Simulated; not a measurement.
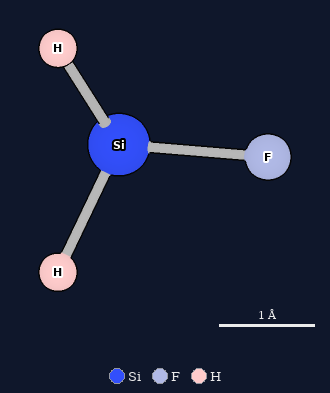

**Figure 1.** The input geometry (ball-and-stick view, seen at a tilt).

SiH$_{2}$F: single-point calculation

- system: SiH$_{2}$F, multiplicity 2
- method: r2SCAN/def2-TZVP, UKS

The geometry was optimised with PBE0/def2-SVP.

### The input
```yaml
crystal:
  periodic: [false, false, false]
  atoms:
    - {symbol: Si, position_ang: [0.528904, -0.137078, 0.378470]}
    - {symbol: F, position_ang: [0.494566, -1.701876, 0.830717]}
    - {symbol: H, position_ang: [0.470835, 0.709220, 1.612322]}
    - {symbol: H, position_ang: [1.797195, 0.104334, -0.379910]}
basis:
  gaussian: {orbitals: def2-TZVP}
magnetization: {spin_polarized: true, initial_magnetization: 1}
hamiltonian: {xc: r2scan}
```

Hardware: 1 thread of Arm Neoverse V1, 24 GiB of memory available, shared host.

Launch command:
```bash
dft run molecule.yaml --threads 1 --pin off --max-ram 3480MiB --events-out events.jsonl --progress --plain --runs-dir runs
```

### Log
```
Functional definition: r2SCAN
  name "r2SCAN"
  parameter k0 = 0.174
  parameter k1 = 0.065
  parameter a1 = 4.9479
  exchange = r2scan_x(k0 = k0, k1 = k1, a1 = a1)
  correlation = r2scan_c
496 factors; their error is unknown
mean field evaluation 1: about -10624.9754 eV, gradient 2.3e1 eV
mean field evaluation 2: about -10620.3394 eV, gradient 4.7e1 eV
mean field evaluation 4: about -10626.6081 eV, gradient 6.8e-1 eV
mean field evaluation 8: about -10626.6042 eV, gradient 4.7e-2 eV
mean field evaluation 16: about -10626.6042 eV, gradient 5.0e-5 eV
mean field -10626.60420390 eV, -390.5205015222 hartree, gradient 5.0e-5 eV, S^2 0.753047; 0 other end points of the search recorded, 0 dependent functions left out
reference -10626.60421571 eV, -390.5205019565 hartree; 13, 12 occupied and 67, 68 virtual orbitals, 496 factors
Total energy: -10626.60421571 eV, -390.5205019565 hartree
```

### Summary

```csv
quantity,value
outcome,converged
total energy,−390.520502 hartree
basis functions,80
⟨S²⟩,0.753
SCF solution under orbital rotations,stable
wall time,3.6 s
peak memory,0.14 GiB
```
